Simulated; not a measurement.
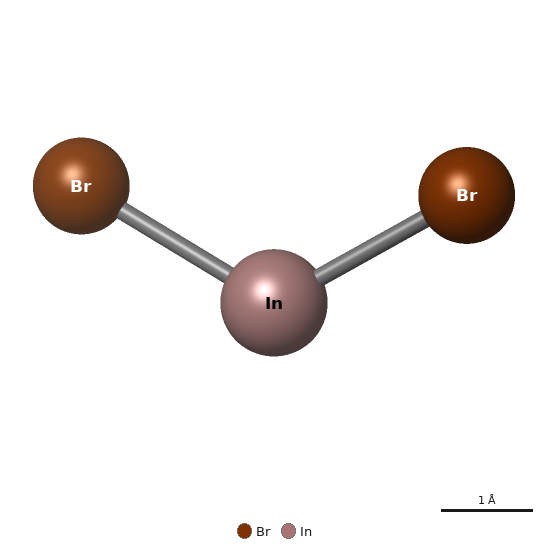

The picture shows the input geometry.

Input file:

```yaml
crystal:
  periodic: [false, false, false]
  atoms:
    - {symbol: Br, position_ang: [0.282838, 2.140927, 0.378741]}
    - {symbol: In, position_ang: [-0.729576, -0.013397, -0.398431]}
    - {symbol: Br, position_ang: [0.435738, -2.192429, 0.006490]}
basis:
  gaussian: {orbitals: def2-SVP}
magnetization: {spin_polarized: false, initial_magnetization: 1}
hamiltonian: {xc: {name: BLYP}}
md: {timestep: 1 fs, n_steps: 20, ensemble: nve, temperature: 1500, initial_velocities: maxwell_boltzmann, seed: 895}
```

It was started with:

```sh
dft run in.yaml --threads 4 --pin off --events-out ev --progress --plain --max-ram 10444MiB
```

What the program printed (its end):

```
mean field -145252.09473134 eV, -5337.9160259706 hartree, gradient 6.5e-5 eV, S^2 0.750000; 5 other end points of the search recorded, 0 dependent functions left out
the calculation of the forces begins
reference -145252.09503341 eV, -5337.9160370717 hartree; 46, 45 occupied and 44, 45 virtual orbitals, 1006 factors
md step    20: t =    20.00 fs  T =   553.8 K  F+E_penalty+E_count = -145252.09473134 eV  E_kin = 0.071588 eV  conserved = -145252.02314325 eV  (141 SCF iters)
Total energy: -145252.09503341 eV, -5337.9160370717 hartree
Atom 0 at     0.273502     2.076998     0.366944 Å, force     0.926356     1.919811     0.705709 eV/Å
Atom 1 at    -0.746224     0.048174    -0.401017 Å, force    -0.901499    -1.901735    -0.690287 eV/Å
Atom 2 at     0.468996    -2.216975     0.022003 Å, force    -0.024857    -0.018075    -0.015422 eV/Å
Dipole moment:    -0.337385     0.177122    -0.164923 e Å
```

The calculation finished and met its thresholds.

Timing: the calculation behind this (3 atoms in its input) took 17 s of wall time on 4 threads of Intel Xeon Platinum 8488C. The host was shared, and the program was a development build.
